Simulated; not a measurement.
## Single-point calculation of CdTe

The run: single-point calculation of CdTe (Fm-3m, 2 atoms in the cell). Method and program: DFT, HSE06, plane waves, PAW, no spin polarisation (unnamed code).

The structure was built on a prototype by a generator. The run did not end well. The geometry comes from this level: r2SCAN. Figures and captions count atoms from 1; the log counts them from 0 in places.

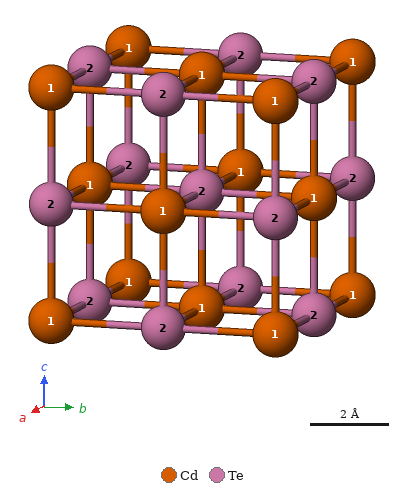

Figure 1. The structure (ball-and-stick view of the cell 4 times as large as that of the calculation, set on its symmetry axes, seen slightly off an axis; atoms are numbered from 1 in the order of the input).

The input
```yaml
crystal:
  lattice:
    - [0.0, 3.0443556749, 3.0443556749]
    - [3.0443556749, 0.0, 3.0443556749]
    - [3.0443556749, 3.0443556749, 0.0]
  atoms:
    - { symbol: Cd, position: [0.0, 0.0, 0.0] }
    - { symbol: Te, position: [0.5, 0.5, 0.5] }
kpoints:
  mp_grid: { grid: [4, 4, 4] }
hamiltonian:
  xc: hse06
scf:
  occupations: { method: fermi_dirac, width: 0.02 }
  n_extra_bands: 4
  max_iter: 1
output:
  forces: true
  stress: true
  eigenvalues: true
```

Machine: 4 threads of Arm Neoverse N1, 24 GiB of memory available, shared host.

Run as:
```bash
dft run input.yaml --threads 4 --pin off --max-ram 3686MiB --backend cpu --events-out ev --progress --plain --runs-dir out
```

The program's output
```
Warning: output.stress: scf.convergence.dr2_threshold = 1e-7 eV (the SCF's general default) is looser than the 2e-10 eV advised for a printed stress (1e-10 eV for each atom of the cell: 2). What an SCF threshold leaves in a stress goes as its square root, and in the free energy as the threshold itself, and one threshold admits the most on a small cell: of the crystals measured, under no hybrid functional and no lock of the moments, on runs that ended without the residual-converged pass, on stresses that held no estimate of that error, the worst erred by over 100 MPa in a component at 1e-7 eV an atom and by under 5 at 1e-10. Set scf.convergence.dr2_threshold to 2e-10 eV or tighter. The threshold is an SCF's pass mark: one that does not reach it within its budget of iterations ends unconverged, or closes short of it on a stop that the run arms, and scf.convergence.dr2_threshold's page says what that costs each kind of run
Warning: output.stress: scf.exx.energy_threshold = 1e-6 eV is looser than the 2e-8 eV advised for a stress under a hybrid functional (1e-8 eV for each atom of the cell: 2). Every SCF of the exchange loop can meet its threshold on dr2 while the loop round them stops early: no threshold on dr2 bounds what that leaves in the stress. Set scf.exx.energy_threshold to 2e-8 eV or tighter. The threshold is the loop's pass mark: a loop that does not reach it within its budget of cycles ends unconverged, and scf.exx.energy_threshold's page has the law
scf.n_extra_bands = 4 over 18 filled bands (N_el = 36.0): the run solves 22 bands
Engine: dft, aarch64-unknown-linux-gnu
Pseudopotentials: kind: paw
Pseudopotential: Cd, paw, valence charge 20, recommended cutoff 420 eV (normal), Cd.paw
Pseudopotential: Te, paw, valence charge 16, recommended cutoff 420 eV (normal), Te.paw
Functional definition: HSE06
  parameter a = 0.25
  parameter omega = 0.11/bohr
  exchange = pbe_x - a*pbe_x_sr(omega) + a*exact_x_sr(omega)
  correlation = pbe_c
Crystal: 2 atoms, lattice volume = 56.431 Å³
Basis set: ecut = 420 eV, 1067 PW (Γ), exchange–correlation on 60×60×60 points (8 copies of the dense FFT grid, shifted against one another)
Bands: 22, of which v1, the nominal top of the filled ones, is band 18 counted from 1 (17 counted from 0)
Symmetry: 48 space group operations
Space group: Fm-3m (ITA 225), of the structure as read, at distance tolerance 3.8e-5 Å
k-points: 8 of 64
Non-local potential: Cd, projectors of the file, l = 0: 3, l = 1: 2, l = 2: 2, l = 3: 1
Non-local potential: Te, projectors of the file, l = 0: 2, l = 1: 2, l = 2: 2, l = 3: 2
PAW form: soft (Blöchl's): semilocal exchange-correlation on the pseudo side does not see the compensation charge
PAW frozen core: Cd, regenerated for the run's functional, and the local potential with it (the file was generated under x = pbe(κ = 0.804, μ = 0.2195149727645171), c = pbe(β = 0.06672455060314922))
PAW frozen core: Te, regenerated for the run's functional, and the local potential with it (the file was generated under x = pbe(κ = 0.804, μ = 0.2195149727645171), c = pbe(β = 0.06672455060314922))
PAW one-centre angular grid: Cd, 590 points (default); XC on 64 Gauss nodes
PAW one-centre angular grid: Te, 590 points (default); XC on 64 Gauss nodes
Initial density: superposition of atomic densities (neutral atoms: chi_scale 0, normalization atom), corrected by the library's trained network
Initial wavefunctions: pseudopotential atomic-orbital guess
Functional: x = pbe(κ = 0.804, μ = 0.2195149727645171), c = pbe(β = 0.06672455060314922), warm-up for x = pbe(κ = 0.804, μ = 0.2195149727645171) + 0.25 (exact − pbe) at short range (hse, ω = 0.20786987370883472 Å⁻¹), c = pbe(β = 0.06672455060314922); HSE06 as pw.x's `hse` composes it (authors' and Libxc's form: `xc: wpbeh`)
SCF iter   1: F=—  HF=-15234.886304 eV  |F-HF|=—  |Δ(HF+E_count)|=         —  Δρ=1.48e-3  dr2=1.91e-3  ethr=1.77e-3  ⟨swp⟩=8.8  Hψ=727  notcnv=0
preconditioner: auto → none  [insulator: Δε(μ)=0.390 eV  Ē_g=11.404 eV  σ=0.020 eV  W_gap=0.63  n_scr=14 (ndim 8)  ℏωp=21.0 eV  f_vac=0.026  D(μ)=2.93/eV (n_scr^D=26)]
Error: did not converge after 1 iterations: dr2 = 1.91e-3 (threshold 1.00e-7), under the density mixer `msr1`, which `scf.mixing.algorithm: auto` chose by the deck's other keys (type `scf.mixing.algorithm: msr1` to keep it); this SCF is the semilocal warm-up of a hybrid solve, ahead of its exchange loop; raise `scf.max_iter`, which need not help a stalled SCF, or adjust the mixing (`scf.mixing`) or, under a smearing, its width (`scf.occupations.width`, in either direction: another width is another result); this SCF holds its density and magnetisation to the symmetry operations that it keeps, and cannot end on a state that breaks one of them: if the state sought breaks one, re-run with `crystal.symmetry.detect: false`, without `crystal.symmetry.time_reversal: true`, on a non-collinear deck whose state breaks time reversal, with `crystal.symmetry.time_reversal: false` beside it (there exact exchange or a DFT+U term alone can polarise the run; a magnetic state wants starting moments), where the deck allows it (that run may end on another state, and need not converge either); this run sums exchange and correlation on more points than the dense box has (`basis.xc_grid`), where a deck that converges on the dense box may not converge: try another level (where the key is left out runs that use forces, runs that use the stress, dielectric runs by a finite field, finite-displacement phonons, runs of phonons.displacement_patterns under a GGA or a meta-GGA, phonons by method: dfpt, dielectric runs by the response, runs on support functions, runs on PAW files under a meta-GGA or a hybrid on one, runs at kind: all_electron or under a hybrid on a GGA, runs under a text's formulas of a gradient, and runs on PAW files that evaluate rPW86 or Becke's exchange or LYP's correlation can take a finer level, which can go by the root key accuracy; a number is taken as typed), or, where it is served, `1`, the dense box, on which forces and the stress change with where the atoms sit on the grid; a lower level also moves a field's Born charges, by the response (dielectric, § Limitations, in the input reference) or by a finite field; under a meta-GGA, try another mixer (`scf.mixing.algorithm: anderson` or `broyden`); mind that the stability of the state on which such a run converges can go unchecked at the default of `scf.lower_state_search`; see `basis.xc_grid`, Limitations — the other mixer that `auto` picks from is left to try (`scf.mixing.algorithm: broyden`); it can need more iterations, either can converge an SCF that the other leaves open, and the two can end on different states; the input reference at `scf.mixing.algorithm` says more, and from which start to try it
```

Outcome

- outcome: not converged
- space group (tolerance 0.01 Å): Fm-3m (225)
- wall time: 1.9 s (CPU time 4.6 s)
- peak memory: 0.31 GiB

Diagnosis

Some settings of this run were drawn to be unusual or wrong. The run did not converge. Its last values are not results. The program warns: the exchange loop's threshold is looser than advised for the stress; the SCF threshold is looser than advised for the printed stress.
